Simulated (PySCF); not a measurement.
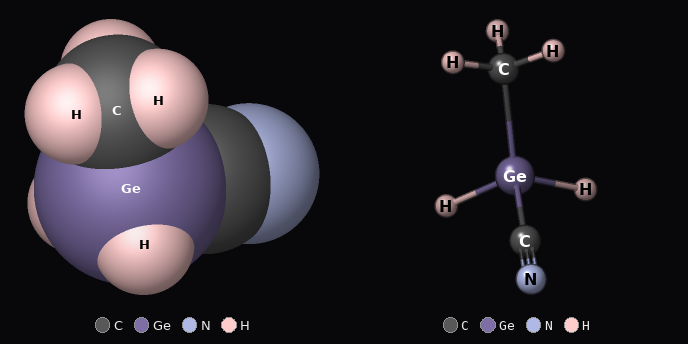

Two views of one molecule.

Computed geometry: GFN2-xTB optimisation. No frequency run is at hand to confirm it as a minimum.

Which formula does it have?

Answer. C₂H₅GeN, 9 atoms: 2 carbon, 5 hydrogen, 1 germanium and 1 nitrogen.

Give the symmetry (Schoenflies symbol).

Answer. Cs.

What is its SMILES?

Answer. [CH3][GeH2][C]#N

Count the bonded pairs by element.

Answer. 3 C–H, 2 C–Ge, 2 Ge–H, 1 C–N.

How many sets of symmetry-equivalent atoms are there?

Answer. 7: 1 C, 1 Ge, 1 C, 1 N, 2 H, 1 H, 2 H.

More results for the same structure follow; atom numbers are the same in all pictures, views and colours differ.

Geometry

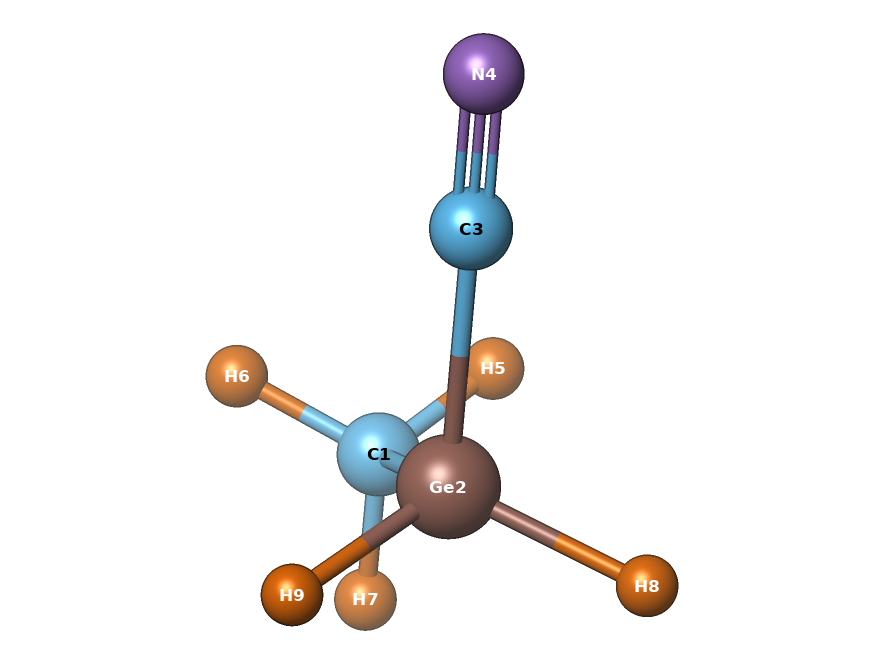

C1 lies behind Ge2. The molecule seen a little off the Ge2–C1 bond, Ge2 in front. Depth is shown by fading: the farther an atom, the more it takes the colour of the background. No frequency run is at hand to confirm it as a minimum.

What is the torsion angle C3–Ge2–C1–H5? The sign is positive where the front bond must turn clockwise to cover the back bond.

Answer. 60°, synclinal (gauche). The bonds about Ge2–C1 are staggered.

Dipole moment

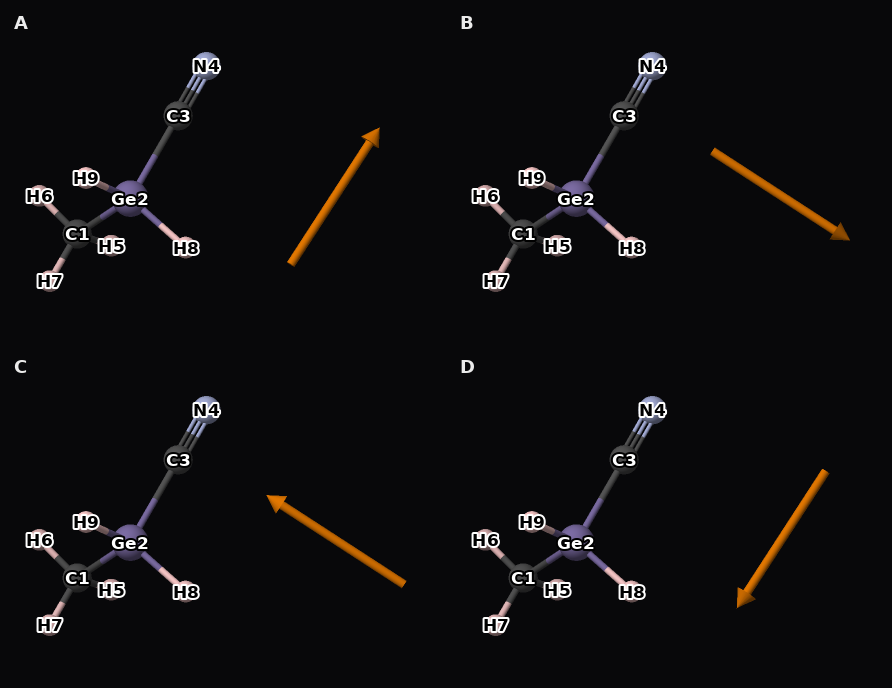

The same molecule four times, each with an arrow. No frequency run is at hand to confirm it as a minimum. Method: CAM-B3LYP/def2-SVPD, gas phase (PySCF 2.14.0).

Which arrow points along the dipole moment, from the negative to the positive end?

Answer. D. The dipole moment is 4.34 D; it points from the side of N4 to the side of H7 (the outermost atoms at the two ends).

Core levels

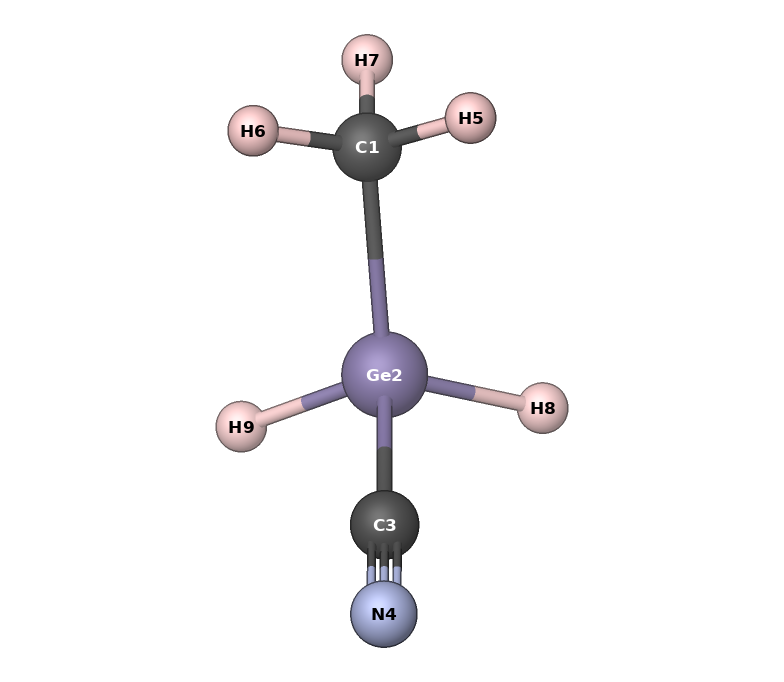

No frequency run is at hand to confirm it as a minimum. Method: delta-SCF UKS SCAN, pcX-2 on the ionised atom, pcseg-1 elsewhere, spin-free X2C (PySCF 2.14.0).

Give the core-electron binding energies (to vacuum) of C1 1s, C3 1s, N4 1s.

| atom | level | binding energy (eV) |
| --- | --- | --- |
| C1 | 1s | 291.0 |
| C3 | 1s | 291.6 |
| N4 | 1s | 405.0 |

Polarisability

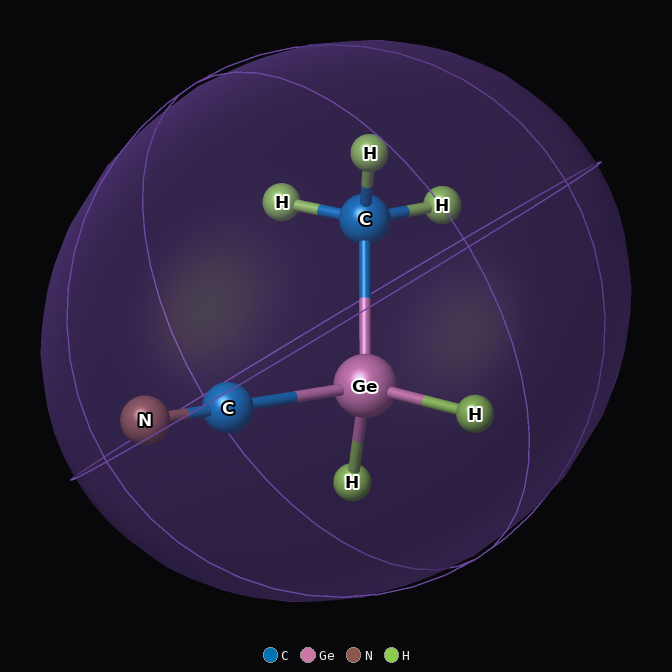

The ellipsoid shows the static dipole polarisability: its half-axes are proportional to the principal values. No frequency run is at hand to confirm it as a minimum. Computed with CAM-B3LYP/def2-SVPD (PySCF 2.14.0).

How large and how anisotropic is the polarisability?

Answer. Principal values 47.6, 54.1, 67.5 bohr³; mean 56.4 bohr³ (8.36 Å³); anisotropy 17.6 bohr³, so the longest axis is 1.42 times the shortest.

The geometry is semi-empirical. Around Ge such bond lengths and angles can be off by a tenth of an ångström or more and by several degrees, and values that hang on the shape move with them.

Cost: of two timed runs behind this (inputs of 9 atoms), the shorter took 36 s of wall time and the longer 78 s, on one thread of Intel Xeon at 2.5 GHz. Among them: TDDFT CAM-B3LYP/def2-SVPD, 36 s. The hosts were shared, so the times are rough.
